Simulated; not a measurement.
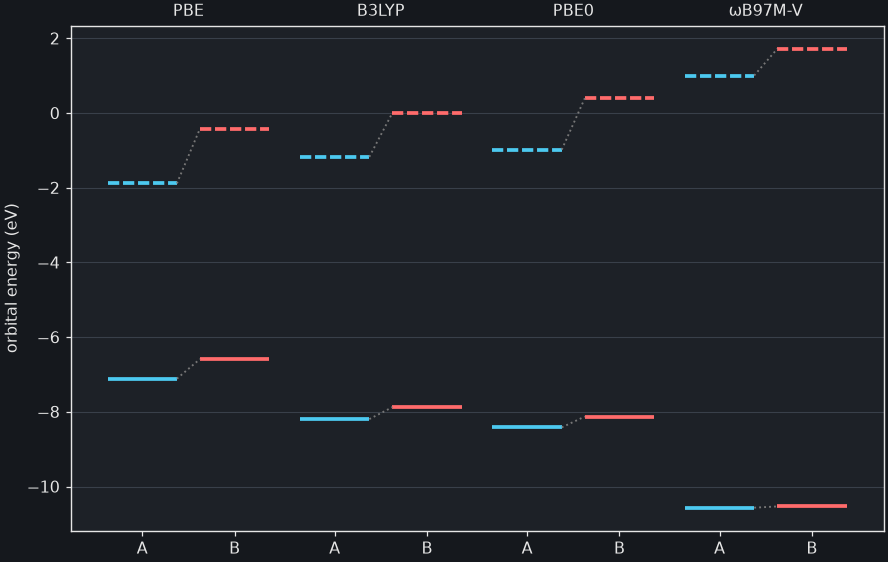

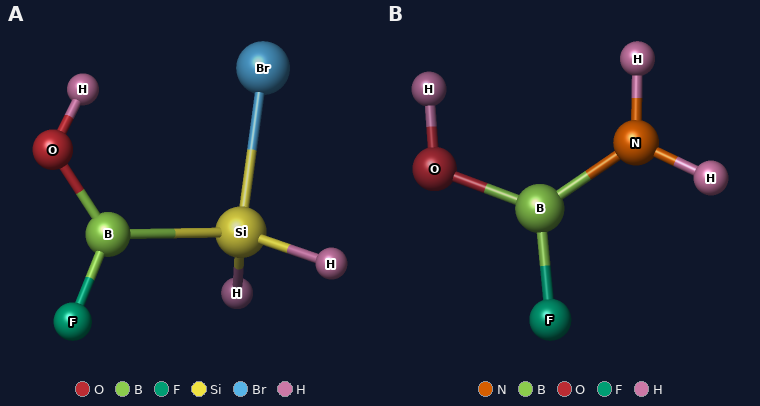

One change: A, BSiH₃OBrF (SMILES OB(F)[SiH2]Br), becomes B, BNH₃OF (SMILES NB(O)F). SiH₂Br (bound through Si) on B is replaced by NH₂. HOMO (solid) and LUMO (dashed) computed in def2-TZVPP at PBE0-D4/def2-TZVP geometries, both minima by their frequencies, gas phase. Empty levels above zero depend strongly on the basis.

What does the change do to HOMO and LUMO?

Answer. PBE: the HOMO rises by 0.53 eV, the LUMO rises by 1.47 eV, and the separation goes from 5.23 to 6.17 eV. B3LYP: the HOMO rises by 0.32 eV, the LUMO rises by 1.18 eV, and the separation goes from 7.02 to 7.88 eV. PBE0: the HOMO rises by 0.29 eV, the LUMO rises by 1.38 eV, and the separation goes from 7.44 to 8.52 eV. ωB97M-V: the HOMO rises by 0.03 eV, the LUMO rises by 0.71 eV, and the separation goes from 11.57 to 12.25 eV.

Do the functionals agree on the effect?

Answer. They agree on the direction for both levels; the HOMO shift lies between 0.03 and 0.53 eV and the LUMO shift between 0.71 and 1.47 eV, while the separations themselves differ by up to 6.3 eV between functionals.

Caveats: one conformer of each flexible molecule.
